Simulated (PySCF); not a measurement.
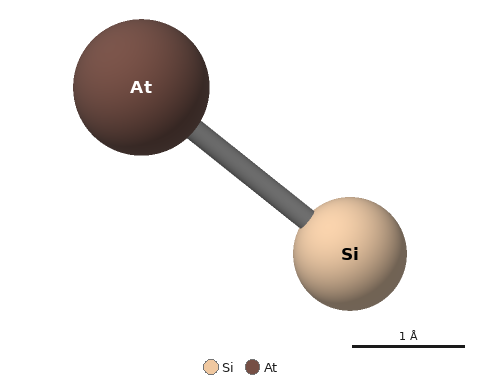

A diatomic species, drawn at its r2SCAN/cc-pVDZ(-PP) bond length. The species has charge +1 and is a spin singlet. Program: PySCF 2.14.0; Si cc-pV(D+d)Z, At cc-pVDZ-PP with ECP60; scalar-relativistic core potentials.

Give the equilibrium distance, the harmonic wavenumber and the dissociation energy to ground-configuration atoms with BP86/cc-pVDZ(-PP); MP2/cc-pVDZ(-PP); PBE/cc-pVDZ(-PP); PBE0/cc-pVDZ(-PP); SCS-MP2/cc-pVDZ(-PP); r2SCAN/cc-pVDZ(-PP).

The species is SiAt(+).

| level | r_e (Å) | ω_e (cm⁻¹) | D_e (eV) |
| --- | --- | --- | --- |
| BP86/cc-pVDZ(-PP) | 2.447 | 393 | 4.30 |
| MP2/cc-pVDZ(-PP) | 2.419 | 429 | 3.72 |
| PBE/cc-pVDZ(-PP) | 2.442 | 397 | 4.37 |
| PBE0/cc-pVDZ(-PP) | 2.414 | 419 | 4.03 |
| SCS-MP2/cc-pVDZ(-PP) | 2.421 | 425 | 3.55 |
| r2SCAN/cc-pVDZ(-PP) | 2.427 | 409 | 4.14 |
